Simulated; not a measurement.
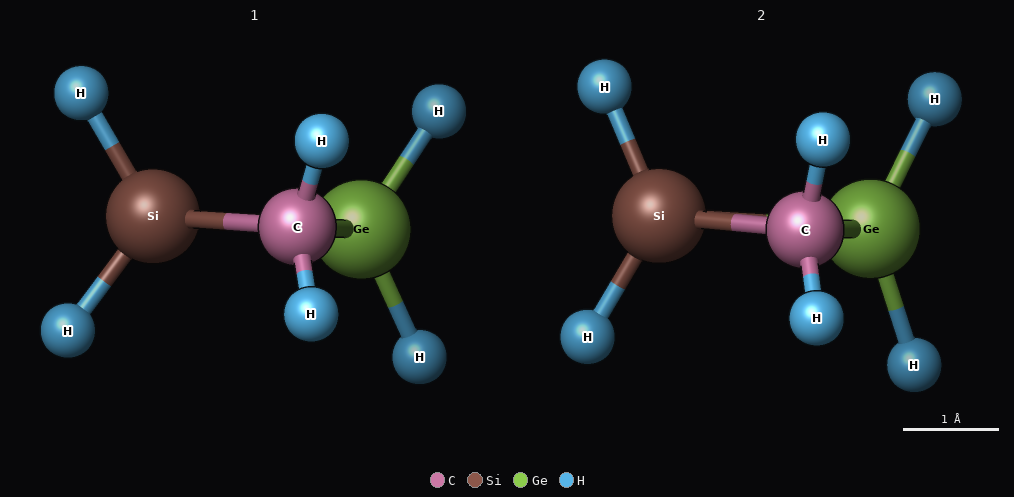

Two geometries of CH6GeSi (coarse preliminary run), drawn at one scale. One is the start of a relaxation, the other its converged end. Style: ball-and-stick. Shown at a tilt.

These are results of an electronic-structure code, RKS PBE-D4/def2-SVP, not measurements. Settings: force threshold 0.03 eV/Å; at most 200 steps.

Question: Which of the two is the end point?

Answer: Structure 1 is the relaxed one. The start comes from a force field. After 4 accepted moves (5 points after the start) the energy has fallen by 13.1 kcal/mol. Largest force component: 2.9 eV/Å at the start, 0.016 eV/Å at the end. The line search rejected the trial step at point 3 of the run, counted from 0. An H atom moves most after the best rigid fit: 0.19 Å. By element the largest moves are H 0.19 Å, Si 0.12 Å, C 0.11 Å, Ge 0.08 Å. Among the contacts that change: C–Ge 1.862 → 2.021 Å, C–Si 1.800 → 1.909 Å, Ge–Si 2.371 → 2.324 Å, Ge–H 1.579 → 1.543 Å. Bond angles that change, for instance: H–Ge–H 126.7° → 114.4°, H–Si–H 125.1° → 113.1°, Ge–Si–H 112.3° → 121.6°. The run took of the order of 30 core-seconds on a shared host.
